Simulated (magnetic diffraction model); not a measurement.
# LaCe₄Ti₂Ru₁₀Si₈: nuclear and magnetic neutron lines

A calculated neutron powder pattern of LaCe₄Ti₂Ru₁₀Si₈, tetragonal, space group I4/mmm (No. 139); a = 4.228 Å and c = 49.250 Å, at a wavelength of 2.41 Å. The crystal is hypothetical, and its magnetic structure is assumed: collinear order with propagation vector (½, ½, 1), moments of 1.4 μ_B on Ce along [1 0 1]; form factor of Ce³⁺. Intensities are relative to the strongest nuclear line (100).

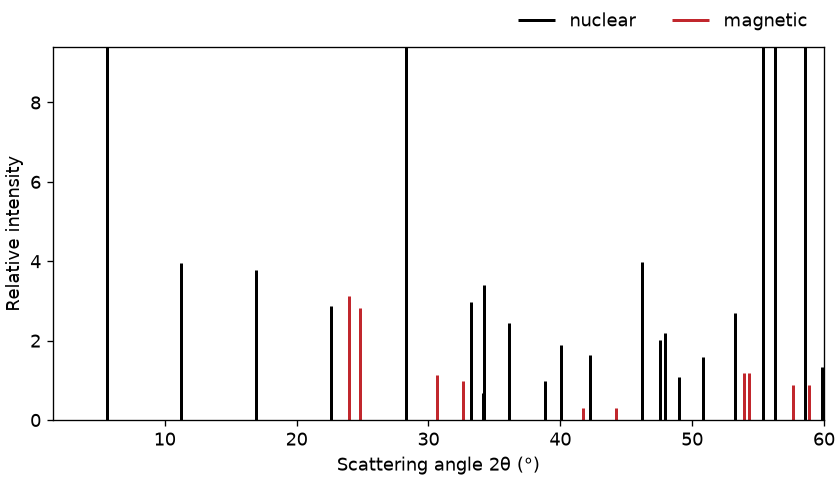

Order with this vector puts magnetic lines where the nuclei give none: the strongest in the plot, ½ −½ 2, is at 23.9°, followed by ½ ½ 3 at 24.8°. The scale is enlarged, so strong nuclear lines run off the top.
